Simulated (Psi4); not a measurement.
**UCCSD/def2-TZVP (core potential, sweep point 3) run of SrF (SMILES [F][Sr])**

Aim: the energy change on altering one bond length of SrF at UCCSD/def2-TZVP (core potential, sweep point 3), from 2 runs. The job is set up through a Python script.

The results are computed with Psi4 1.11.

## Step 1: The molecule

The species is SrF (2 atoms), meant as a doublet with charge 0. SMILES: `[F][Sr]`. The shape is that of a PBE0-D4/def2-TZVP optimisation.

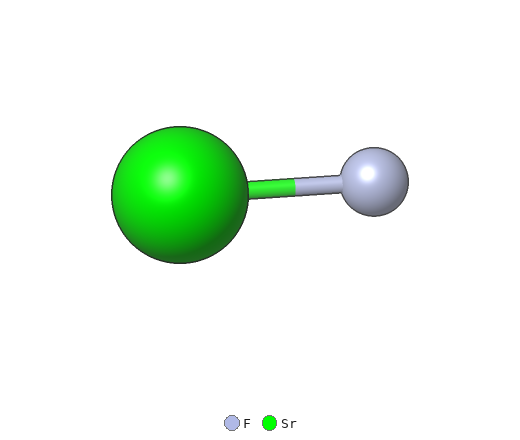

Viewed from a chosen angle; fluorine light blue, strontium green.

## Step 2: A single-point energy at UCCSD/def2-TZVP (core potential, sweep point 3)

calc.py reads:

```python
import psi4

psi4.set_memory('1600 MB')
psi4.set_num_threads(1)
psi4.core.set_output_file('run.log', False)

molecule = psi4.geometry("""
0 2
F      0.000000     0.000000    -0.069330
Sr     0.000000     0.000000     2.012350
symmetry c1
""")

psi4.set_options({
    'reference': 'uhf',
    'puream': True,
    'scf_type': 'pk',
    'num_frozen_docc': 1,
    'maxiter': 100,
})

e_tot = psi4.energy('ccsd/def2-TZVP')
print(f'ccsd/def2-TZVP energy: {e_tot:.10f} Eh')
for k, v in sorted(psi4.core.scalar_variables().items()):
    print(f'{k:45s} {v:18.10f}')
```

On the command line:

```bash
python calc.py
```

run.log, cut to the lines that bear on the results:

```text
[...]
    !!!  WARNING: ECP capability is in beta. Please check occupations closely.  !!!
[...]
  Running in c1 symmetry.
[...]
  Nuclear repulsion =   22.878611967401334
[...]
  Multiplicity = 2
[...]
  Nalpha       = 10
  Nbeta        = 9
[...]
    Number of basis functions: 64
[...]
   @UHF iter   1:  -129.79411667605243   -4.03853e-01   8.04576e-03 ADIIS/DIIS
[...]
   @UHF iter  13:  -129.90466471944984   -7.02016e-12   8.22572e-09 DIIS
[...]
   @S^2 Observed:                7.503908370E-01
[...]
    Orbital Energies [Eh]
    ---------------------
    Alpha Occupied:
       1A    -26.151185     2A     -1.941950     3A     -1.433570
       4A     -1.088043     5A     -1.088043     6A     -1.071432
       7A     -0.523581     8A     -0.518044     9A     -0.518044
      10A     -0.192344
    Alpha Virtual:
      11A      0.010370    12A      0.010370    13A      0.033705
      14A      0.070099    15A      0.070099    16A      0.101150
      17A      0.101150    18A      0.102440    19A      0.123070
      20A      0.171626    21A      0.171626    22A      0.192806
      23A      0.192806    24A      0.196014    25A      0.223230
[...]
  @UHF Final Energy:  -129.90466471944984
   => Energetics <=
    Nuclear Repulsion Energy =             22.8786119674013335
    One-Electron Energy =                -236.7221416634737352
    Two-Electron Energy =                  83.9388649766225683
    Total Energy =                       -129.9046647194498405
  UHF NO Occupations:
  HONO-2 :    8  A 1.9999404
  HONO-1 :    9  A 1.9999404
[...]
 Multipole Moments:
 ------------------------------------------------------------------------------------
     Multipole            Electronic (a.u.)      Nuclear  (a.u.)        Total (a.u.)
 ------------------------------------------------------------------------------------
 L = 1.  Multiply by 2.5417464519 to convert [e a0] to [Debye]
 Dipole X            :          0.0000000            0.0000000            0.0000000
 Dipole Y            :         -0.0000000            0.0000000           -0.0000000
 Dipole Z            :         23.3510035          -22.1214492            1.2295542
 Magnitude           :                                                    1.2295542
[...]
      * MP2 total energy                      = -130.321762239748466
[...]
      * CCSD total energy                     = -130.324963913195035
```

Standard output:

```text
ccsd/def2-TZVP energy: -130.3249639132 Eh
CC D1 DIAGNOSTIC                                    0.0000000000
CC D2 DIAGNOSTIC                                    0.0000000000
CC NEW D1 DIAGNOSTIC                                0.0000000000
CC T1 DIAGNOSTIC                                    0.0241183491
CCSD CORRELATION ENERGY                            -0.4202991937
CCSD DOUBLES ENERGY                                -0.4202991937
CCSD ITERATIONS                                    17.0000000000
CCSD OPPOSITE-SPIN CORRELATION ENERGY              -0.3143369837
CCSD SAME-SPIN CORRELATION ENERGY                  -0.1059622101
CCSD SINGLES ENERGY                                 0.0000000000
CCSD TOTAL ENERGY                                -130.3249639132
CURRENT CORRELATION ENERGY                         -0.4202991937
CURRENT ENERGY                                   -130.3249639132
CURRENT REFERENCE ENERGY                         -129.9046647194
DD SOLVATION ENERGY                                 0.0000000000
HF KINETIC ENERGY                                 109.1923180808
HF POTENTIAL ENERGY                              -239.0969828002
HF TOTAL ENERGY                                  -129.9046647194
HF VIRIAL RATIO                                     2.1896868480
MP2 CORRELATION ENERGY                             -0.4170975203
MP2 DOUBLES ENERGY                                 -0.4170975203
MP2 OPPOSITE-SPIN CORRELATION ENERGY               -0.3003046592
MP2 SAME-SPIN CORRELATION ENERGY                   -0.1167928611
MP2 SINGLES ENERGY                                 -0.0000000000
MP2 TOTAL ENERGY                                 -130.3217622397
NUCLEAR REPULSION ENERGY                           22.8786119674
ONE-ELECTRON ENERGY                              -236.7221416635
PCM POLARIZATION ENERGY                             0.0000000000
PE ENERGY                                           0.0000000000
SCF ITERATION ENERGY                             -129.9046647194
SCF ITERATIONS                                     13.0000000000
SCF TOTAL ENERGY                                 -129.9046647194
TWO-ELECTRON ENERGY                                83.9388649766
```

Wall time 21 s (1 thread of Intel Xeon at 2.70GHz, shared host); peak memory 0.36 GiB.

## Step 3: The distorted shape at the same level

calc.py reads:

```python
import psi4

psi4.set_memory(1600000000)
psi4.set_num_threads(1)
psi4.set_output_file('run.log', False)

mol = psi4.geometry("""
0 2
F      0.000000     0.000000    -1.110150
Sr     0.000000     0.000000     2.012350
symmetry c1
""")

psi4.set_options({
    'reference': 'uhf',
    'puream': True,
    'scf_type': 'pk',
    'num_frozen_docc': 1,
    'maxiter': 100,
})

result = psi4.energy("ccsd/def2-TZVP")
print(f'total energy {result:.8f} hartree = {result * 27.211386:.5f} eV')
for k, v in sorted(psi4.core.scalar_variables().items()):
    print(f'{k:45s} {v:18.10f}')
```

On the command line:

```bash
python calc.py
```

run.log, cut to the lines that bear on the results:

```text
[...]
    !!!  WARNING: ECP capability is in beta. Please check occupations closely.  !!!
[...]
  Running in c1 symmetry.
[...]
  Nuclear repulsion =   15.252505671833468
[...]
  Multiplicity = 2
[...]
  Nalpha       = 10
  Nbeta        = 9
[...]
    Number of basis functions: 64
[...]
   @UHF iter   1:  -129.70381496175185   -4.86228e-01   8.24730e-03 DIIS/ADIIS
[...]
   @UHF iter  14:  -129.82773517206616   -7.50333e-12   7.94197e-09 DIIS
[...]
   @S^2 Observed:                7.504040130E-01
[...]
    Orbital Energies [Eh]
    ---------------------
    Alpha Occupied:
       1A    -26.038885     2A     -2.017995     3A     -1.286829
       4A     -1.160038     5A     -1.160038     6A     -1.152767
       7A     -0.395342     8A     -0.393403     9A     -0.393403
      10A     -0.234787
    Alpha Virtual:
      11A     -0.009082    12A     -0.009082    13A      0.012030
      14A      0.043331    15A      0.043331    16A      0.072648
      17A      0.072648    18A      0.076400    19A      0.120855
      20A      0.141996    21A      0.141996    22A      0.153952
      23A      0.153952    24A      0.169573    25A      0.172841
[...]
  @UHF Final Energy:  -129.82773517206616
   => Energetics <=
    Nuclear Repulsion Energy =             15.2525056718334682
    One-Electron Energy =                -221.9564085355933685
    Two-Electron Energy =                  76.8761676916937517
    Total Energy =                       -129.8277351720661557
  UHF NO Occupations:
  HONO-2 :    8  A 1.9999417
  HONO-1 :    9  A 1.9999417
[...]
 Multipole Moments:
 ------------------------------------------------------------------------------------
     Multipole            Electronic (a.u.)      Nuclear  (a.u.)        Total (a.u.)
 ------------------------------------------------------------------------------------
 L = 1.  Multiply by 2.5417464519 to convert [e a0] to [Debye]
 Dipole X            :          0.0000000            0.0000000            0.0000000
 Dipole Y            :          0.0000000            0.0000000            0.0000000
 Dipole Z            :         36.8593676          -33.1819613            3.6774063
 Magnitude           :                                                    3.6774063
[...]
      * MP2 total energy                      = -130.246500367351160
[...]
      * CCSD total energy                     = -130.249714048080676
```

The script printed:

```text
total energy -130.24971405 hartree = -3544.27525 eV
CC D1 DIAGNOSTIC                                    0.0000000000
CC D2 DIAGNOSTIC                                    0.0000000000
CC NEW D1 DIAGNOSTIC                                0.0000000000
CC T1 DIAGNOSTIC                                    0.0285244707
CCSD CORRELATION ENERGY                            -0.4219788760
CCSD DOUBLES ENERGY                                -0.4219788760
CCSD ITERATIONS                                    21.0000000000
CCSD OPPOSITE-SPIN CORRELATION ENERGY              -0.3174568530
CCSD SAME-SPIN CORRELATION ENERGY                  -0.1045220230
CCSD SINGLES ENERGY                                 0.0000000000
CCSD TOTAL ENERGY                                -130.2497140481
CURRENT CORRELATION ENERGY                         -0.4219788760
CURRENT ENERGY                                   -130.2497140481
CURRENT REFERENCE ENERGY                         -129.8277351721
DD SOLVATION ENERGY                                 0.0000000000
HF KINETIC ENERGY                                 108.8965634384
HF POTENTIAL ENERGY                              -238.7242986104
HF TOTAL ENERGY                                  -129.8277351721
HF VIRIAL RATIO                                     2.1922114994
MP2 CORRELATION ENERGY                             -0.4187651953
MP2 DOUBLES ENERGY                                 -0.4187651953
MP2 OPPOSITE-SPIN CORRELATION ENERGY               -0.3026049100
MP2 SAME-SPIN CORRELATION ENERGY                   -0.1161602853
MP2 SINGLES ENERGY                                 -0.0000000000
MP2 TOTAL ENERGY                                 -130.2465003674
NUCLEAR REPULSION ENERGY                           15.2525056718
ONE-ELECTRON ENERGY                              -221.9564085356
PCM POLARIZATION ENERGY                             0.0000000000
PE ENERGY                                           0.0000000000
SCF ITERATION ENERGY                             -129.8277351721
SCF ITERATIONS                                     14.0000000000
SCF TOTAL ENERGY                                 -129.8277351721
TWO-ELECTRON ENERGY                                76.8761676917
```

Wall time 23 s (1 thread of Intel Xeon at 2.70GHz, shared host); peak memory 0.35 GiB.

## Step 4: What came out

At UCCSD/def2-TZVP (core potential, sweep point 3), 1 core orbital frozen:

| quantity | value |
| --- | --- |
| first shape: total energy | -130.32496 Eh |
| first shape: HOMO energy (Hartree–Fock orbitals) (highest over α and β) | -5.23 eV |
| first shape: LUMO energy (Hartree–Fock orbitals) (lowest over α and β) | 0.08 eV |
| first shape: correlation energy (1 core orbital frozen) | -420.3 mEh |
| first shape: ⟨S²⟩ of the reference determinant | 0.750 |
| first shape: T1 diagnostic | 0.024 |
| distorted shape: total energy | -130.24971 Eh |
| distorted shape: HOMO energy (Hartree–Fock orbitals) (highest over α and β) | -6.39 eV |
| distorted shape: LUMO energy (Hartree–Fock orbitals) (lowest over α and β) | -0.67 eV |
| distorted shape: correlation energy (1 core orbital frozen) | -422.0 mEh |
| distorted shape: ⟨S²⟩ of the reference determinant | 0.750 |
| distorted shape: T1 diagnostic | 0.029 |
| energy change with the F1–Sr2 bond stretched from 2.082 to 3.123 Å | 2.048 eV |

**Reading.** With the F1–Sr2 bond stretched from 2.082 to 3.123 Å the energy rises by 2.05 eV (198 kJ/mol). The first shape isn't relaxed at this level, so the change isn't measured from a minimum.
